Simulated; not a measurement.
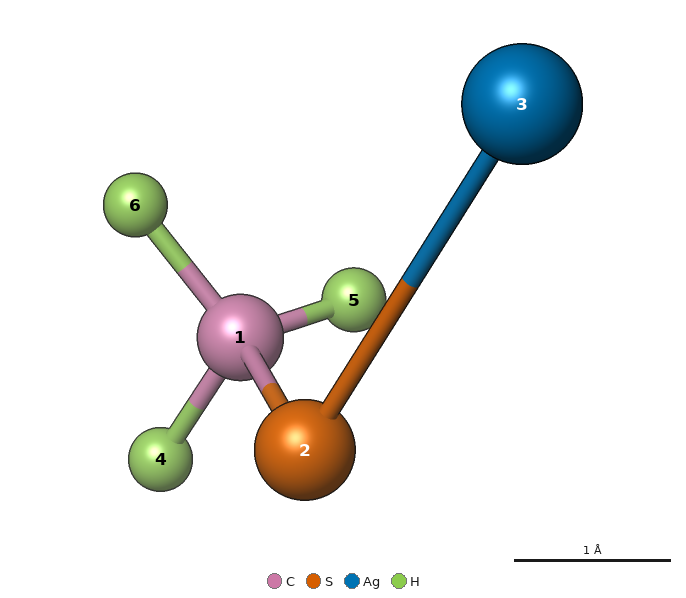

Simulated data, not a measurement (program: the program).

Atoms carry their numbers in the input. Charge 0, singlet. Geometry: moved along internal coordinates away from the minimum.

Q: What is the geometry at C1?

A: C1 has 4 neighbours (S2 at 1.82, H4 at 1.09, H5 at 0.89, H6 at 1.09 Å); the arrangement is tetrahedral.

Q: What is the geometry at S2?

A: S2 has 2 neighbours (C1 at 1.82, Ag3 at 3.01 Å); the arrangement is bent.

The PBE-D4/def2-TZVPP run behind this (6 atoms in its input) took 1.3 s of wall time on 4 threads (processor not recorded). The program was a development build.
